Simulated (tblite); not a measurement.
# C₇H₁₇FSi: geometry relaxation

The run: geometry relaxation of C₇H₁₇FSi, SMILES C[Si](C)(C)CCCCF. Method and program: GFN2-xTB geometry optimisation, gas phase (tblite 0.8.0).

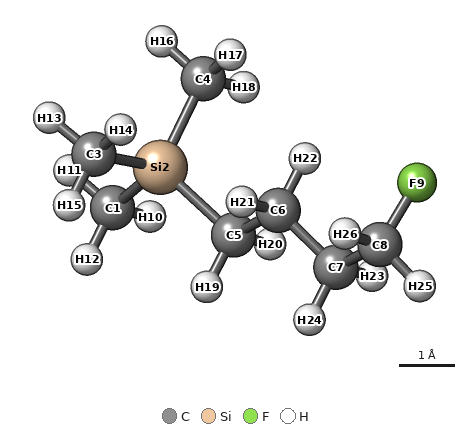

*The input geometry (ball-and-stick view, seen at an oblique angle; atoms are numbered from 1 in the order of the input).*

**Input file**
```
{"job": {"xc": "GFN2-xTB", "basis": "xTB", "kind": "relax"}, "charge": 0, "multiplicity": 1}
C     -2.478200    -1.315900     1.681900
Si    -1.534600    -0.137500     0.561200
C     -1.682900     1.606100     1.220500
C     -2.201400    -0.237100    -1.183900
C      0.309300    -0.659900     0.589700
C      1.231100     0.206600    -0.281000
C      2.682400    -0.287400    -0.210700
C      3.616000     0.569900    -1.048000
F      3.244700     0.469200    -2.355900
H     -2.402400    -2.344300     1.329700
H     -3.550700    -1.048400     1.699800
H     -2.108300    -1.274500     2.708600
H     -2.748400     1.911400     1.267500
H     -1.157200     2.313300     0.567200
H     -1.278000     1.698700     2.227300
H     -3.267300     0.010500    -1.183300
H     -1.671700     0.452000    -1.833400
H     -2.084400    -1.261400    -1.576000
H      0.650900    -0.635400     1.630000
H      0.366600    -1.698500     0.251200
H      1.191100     1.257300     0.062100
H      0.896600     0.198700    -1.320600
H      2.730100    -1.317500    -0.553400
H      3.021400    -0.289500     0.831900
H      4.643900     0.219300    -0.968200
H      3.560400     1.617200    -0.753900
```

The first line tells a small driver script what to run in tblite; the rest is the geometry in Å.

Hardware: 1 CPU thread, shared host.

Run as:
```bash
OMP_NUM_THREADS=1 python <driver script> task.json out
```

**Output**
```
step      E/eV     max force
  0    -819.01510    1.124
  1    -819.07073    0.239
  2    -819.08298    0.196
  3    -819.09254    0.188
  4    -819.10291    0.202
  5    -819.10958    0.187
  6    -819.11415    0.160
  7    -819.11702    0.135
  8    -819.11866    0.069
  9    -819.11936    0.050
 10    -819.11966    0.036
 11    -819.11967    0.036
 12    -819.11978    0.034
 13    -819.12003    0.026
 14    -819.12011    0.025
 15    -819.12026    0.021
 16    -819.12037    0.021
 17    -819.12048    0.023
 18    -819.12056    0.026
 19    -819.12064    0.024
 20    -819.12073    0.017
 21    -819.12080    0.018
 22    -819.12086    0.014
 23    -819.12089    0.013
 24    -819.12091    0.012
 25    -819.12094    0.013
 26    -819.12099    0.015
 27    -819.12104    0.018
 28    -819.12112    0.022
 29    -819.12122    0.023
 30    -819.12132    0.021
 31    -819.12141    0.020
 32    -819.12149    0.020
 33    -819.12155    0.019
 34    -819.12160    0.012
 35    -819.12163    0.011
 36    -819.12165    0.011
 37    -819.12167    0.013
 38    -819.12169    0.012
 39    -819.12170    0.012
 40    -819.12172    0.008
 41    -819.12173    0.006
 42    -819.12174    0.007
 43    -819.12175    0.011
 44    -819.12176    0.011
 45    -819.12177    0.008
 46    -819.12179    0.009
 47    -819.12180    0.010
 48    -819.12182    0.013
 49    -819.12184    0.010
 50    -819.12186    0.010
 51    -819.12188    0.011
 52    -819.12190    0.010
 53    -819.12191    0.009
 54    -819.12192    0.006
 55    -819.12193    0.007
 56    -819.12194    0.007
 57    -819.12194    0.007
 58    -819.12195    0.005
 59    -819.12195    0.006
 60    -819.12196    0.005
 61    -819.12196    0.005
 62    -819.12197    0.005
 63    -819.12197    0.005
 64    -819.12197    0.005
 65    -819.12198    0.006
 66    -819.12199    0.008
 67    -819.12200    0.006
 68    -819.12200    0.006
 69    -819.12201    0.007
 70    -819.12202    0.007
 71    -819.12203    0.005
 72    -819.12203    0.004
 73    -819.12203    0.004
```

**Trajectory as extended XYZ (Å, eV, eV/Å), 4 of the 12 frames kept, from step=0 to step=73**
```
26
Properties=species:S:1:pos:R:3:forces:R:3 step=0 energy=-819.01510
C    -2.4782   -1.3159    1.6819   -0.7240  -0.2170   0.3650
Si   -1.5346   -0.1375    0.5612    0.7100  -0.3010   0.1600
C    -1.6829    1.6061    1.2205   -0.5530   0.9690   0.1340
C    -2.2014   -0.2371   -1.1839   -0.3560  -0.4530  -0.4860
C     0.3093   -0.6599    0.5897   -0.0350   0.1210  -0.1560
C     1.2311    0.2066   -0.2810   -0.0190   0.1560   0.3700
C     2.6824   -0.2874   -0.2107   -0.2360   0.0560   0.4130
C     3.6160    0.5699   -1.0480   -0.1550  -0.2900   0.4020
F     3.2447    0.4692   -2.3559    0.0690   0.1530  -0.4250
H    -2.4024   -2.3443    1.3297   -0.0430   0.1190   0.1380
H    -3.5507   -1.0484    1.6998    0.5510  -0.2150   0.0650
H    -2.1083   -1.2745    2.7086   -0.1320  -0.0820  -0.2060
H    -2.7484    1.9114    1.2675    0.6880  -0.0650  -0.0340
H    -1.1572    2.3133    0.5672   -0.2270  -0.1260   0.3060
H    -1.2780    1.6987    2.2273   -0.0200   0.0600  -0.1400
H    -3.2673    0.0105   -1.1833    0.2840  -0.0610  -0.2280
H    -1.6717    0.4520   -1.8334   -0.1550  -0.0790  -0.1300
H    -2.0844   -1.2614   -1.5760   -0.1160   0.5560   0.0220
H     0.6509   -0.6354    1.6300    0.1200  -0.0450  -0.2030
H     0.3666   -1.6985    0.2512    0.1590   0.0970   0.0710
H     1.1911    1.2573    0.0621    0.0120  -0.4140  -0.0610
H     0.8966    0.1987   -1.3206    0.0100  -0.1040   0.0870
H     2.7301   -1.3175   -0.5534   -0.0040  -0.1290  -0.1790
H     3.0214   -0.2895    0.8319    0.0010   0.1360  -0.1220
H     4.6439    0.2193   -0.9682    0.2190  -0.0470  -0.0790
H     3.5604    1.6172   -0.7539   -0.0510   0.2050  -0.0840
26
Properties=species:S:1:pos:R:3:forces:R:3 step=26 energy=-819.12099
C    -2.4995   -1.3298    1.6996    0.0010   0.0000   0.0000
Si   -1.5246   -0.1404    0.5698    0.0140  -0.0030   0.0040
C    -1.6922    1.6438    1.2277    0.0020  -0.0020   0.0010
C    -2.2098   -0.2415   -1.2074    0.0010   0.0010  -0.0030
C     0.3164   -0.6751    0.5993    0.0010  -0.0040   0.0010
C     1.2333    0.1926   -0.2570   -0.0060  -0.0050   0.0040
C     2.6824   -0.2930   -0.2056   -0.0040   0.0050  -0.0020
C     3.6121    0.5670   -1.0487    0.0010   0.0000   0.0000
F     3.2787    0.4866   -2.3813   -0.0100  -0.0070   0.0070
H    -2.4209   -2.3564    1.3560    0.0000  -0.0050  -0.0030
H    -3.5537   -1.0739    1.7234   -0.0060   0.0070  -0.0030
H    -2.1331   -1.2987    2.7209    0.0020   0.0020   0.0060
H    -2.7332    1.9477    1.2765   -0.0070   0.0000  -0.0030
H    -1.1763    2.3541    0.5893    0.0010   0.0020  -0.0070
H    -1.2784    1.7390    2.2271    0.0060   0.0000   0.0050
H    -3.2663    0.0067   -1.2361   -0.0090   0.0040   0.0040
H    -1.6967    0.4450   -1.8733    0.0080   0.0090  -0.0020
H    -2.0990   -1.2402   -1.6185    0.0050  -0.0100  -0.0030
H     0.6836   -0.6619    1.6276    0.0010  -0.0020  -0.0040
H     0.3979   -1.7095    0.2606    0.0020   0.0010  -0.0010
H     1.1893    1.2262    0.0926    0.0020  -0.0040  -0.0070
H     0.8941    0.1743   -1.2936    0.0020   0.0100   0.0060
H     2.7336   -1.3230   -0.5656    0.0000   0.0070   0.0050
H     3.0471   -0.2717    0.8236    0.0010  -0.0080  -0.0070
H     4.6511    0.2292   -0.9711    0.0060   0.0050   0.0030
H     3.5430    1.6253   -0.7754   -0.0140  -0.0020  -0.0010
26
Properties=species:S:1:pos:R:3:forces:R:3 step=46 energy=-819.12179
C    -2.5053   -1.3259    1.7005   -0.0020  -0.0040   0.0030
Si   -1.5190   -0.1446    0.5728   -0.0020   0.0010   0.0000
C    -1.6866    1.6424    1.2229    0.0000   0.0050   0.0020
C    -2.1983   -0.2376   -1.2073   -0.0010  -0.0010  -0.0030
C     0.3188   -0.6876    0.6048    0.0020   0.0020  -0.0050
C     1.2342    0.1872   -0.2451    0.0040   0.0000   0.0010
C     2.6838   -0.2968   -0.2053    0.0000   0.0040   0.0020
C     3.5995    0.5729   -1.0538   -0.0030  -0.0010   0.0040
F     3.2739    0.4655   -2.3864    0.0020  -0.0060   0.0040
H    -2.4314   -2.3536    1.3590   -0.0020  -0.0020   0.0010
H    -3.5581   -1.0630    1.7190    0.0010   0.0030  -0.0020
H    -2.1428   -1.2944    2.7233   -0.0020   0.0000   0.0020
H    -2.7292    1.9405    1.2784    0.0020   0.0010   0.0020
H    -1.1810    2.3515    0.5746    0.0020  -0.0020  -0.0020
H    -1.2642    1.7470    2.2178    0.0030  -0.0010   0.0010
H    -3.2556    0.0083   -1.2360    0.0020  -0.0020  -0.0030
H    -1.6851    0.4561   -1.8664    0.0000  -0.0010   0.0010
H    -2.0830   -1.2331   -1.6256    0.0010   0.0010   0.0000
H     0.6863   -0.6837    1.6330    0.0000   0.0000  -0.0050
H     0.3986   -1.7189    0.2565    0.0000   0.0000   0.0010
H     1.1929    1.2174    0.1148   -0.0050  -0.0030   0.0000
H     0.8920    0.1815   -1.2809   -0.0020  -0.0010   0.0060
H     2.7362   -1.3249   -0.5701    0.0020   0.0090  -0.0020
H     3.0563   -0.2798    0.8210    0.0010   0.0010  -0.0030
H     4.6467    0.2639   -0.9654   -0.0050   0.0010  -0.0050
H     3.4992    1.6325   -0.7956    0.0050  -0.0020   0.0010
26
Properties=species:S:1:pos:R:3:forces:R:3 step=73 energy=-819.12203
C    -2.5152   -1.3235    1.6999    0.0010   0.0000  -0.0010
Si   -1.5200   -0.1481    0.5735   -0.0010   0.0000  -0.0020
C    -1.6753    1.6398    1.2251    0.0000  -0.0010   0.0000
C    -2.1916   -0.2419   -1.2098    0.0000   0.0010   0.0000
C     0.3173   -0.6929    0.6041    0.0010  -0.0020   0.0000
C     1.2316    0.1888   -0.2397    0.0010   0.0010  -0.0010
C     2.6827   -0.2901   -0.2007    0.0010   0.0010  -0.0010
C     3.5934    0.5763   -1.0574    0.0000   0.0000   0.0000
F     3.2633    0.4580   -2.3880    0.0020   0.0000   0.0010
H    -2.4454   -2.3523    1.3610    0.0000   0.0000   0.0000
H    -3.5667   -1.0548    1.7131    0.0010   0.0010  -0.0010
H    -2.1572   -1.2915    2.7242    0.0000   0.0000   0.0000
H    -2.7158    1.9414    1.2973    0.0000   0.0000   0.0000
H    -1.1773    2.3467    0.5686   -0.0010   0.0010   0.0000
H    -1.2365    1.7428    2.2132    0.0000   0.0010   0.0000
H    -3.2502   -0.0027   -1.2450    0.0000   0.0000   0.0010
H    -1.6787    0.4555   -1.8650   -0.0010   0.0000   0.0000
H    -2.0674   -1.2362   -1.6286    0.0000   0.0010   0.0010
H     0.6849   -0.6959    1.6320    0.0000   0.0000   0.0020
H     0.3979   -1.7214    0.2483    0.0000  -0.0030   0.0010
H     1.1855    1.2172    0.1243   -0.0010   0.0010   0.0020
H     0.8906    0.1860   -1.2757   -0.0010   0.0000  -0.0020
H     2.7372   -1.3195   -0.5613    0.0010   0.0010   0.0030
H     3.0586   -0.2667    0.8242   -0.0020  -0.0020   0.0000
H     4.6414    0.2701   -0.9708   -0.0020   0.0020  -0.0030
H     3.4920    1.6376   -0.8064    0.0020  -0.0010  -0.0010
```

**Key numbers**

- outcome: converged
- total energy: −819.1220 eV
- wall time: 0.69 s
- peak memory: 0.19 GiB

Hardware used: one thread of Arm Neoverse V1. The machine was shared with other jobs.
